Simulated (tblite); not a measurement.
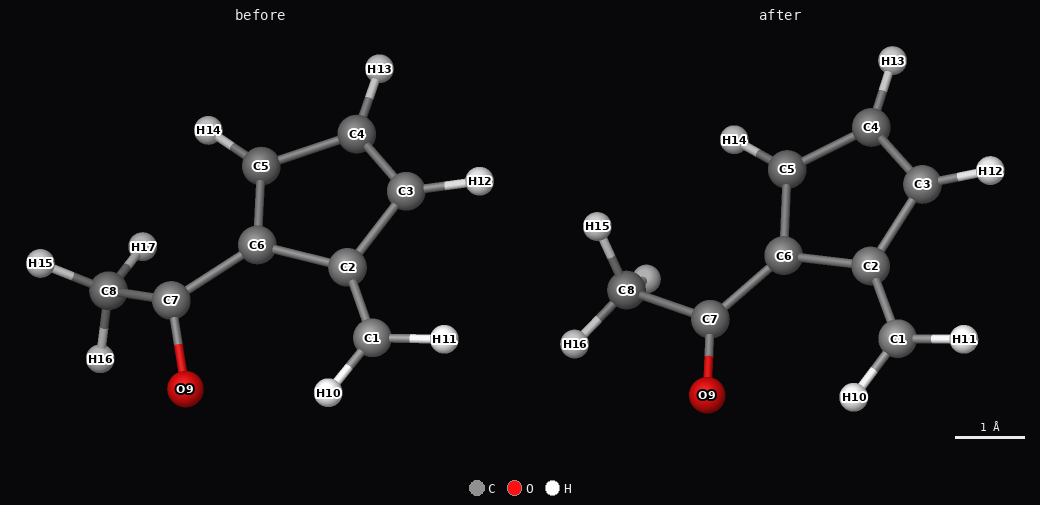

The structure of C8H8O (charge −1, multiplicity 2) before (left) and after (right) a relaxation, at one scale.

A ball-and-stick model, seen at a tilt.

The calculation used GFN2-xTB geometry optimisation, gas phase (tblite 0.8.0). 

### Describe what moved and what it gained.

Over 105 geometry steps the energy falls by 1.597 eV. The largest move after the best rigid fit is that of H16, 0.88 Å. By element the largest moves are H 0.88 Å, C 0.52 Å, O 0.18 Å. Some distances before and after: C7–O9 1.361 → 1.245 Å, C6–C7 1.494 → 1.412 Å, C5–C6 1.329 → 1.410 Å, C4–C5 1.466 → 1.396 Å. Bond angles that change, for instance: C6–C7–O9 114.2° → 126.7°, C2–C1–H11 116.1° → 121.2°, C2–C1–H10 125.4° → 121.1°. The run took 0.71 s on 1 thread of Arm Neoverse V1, with other jobs on the host.
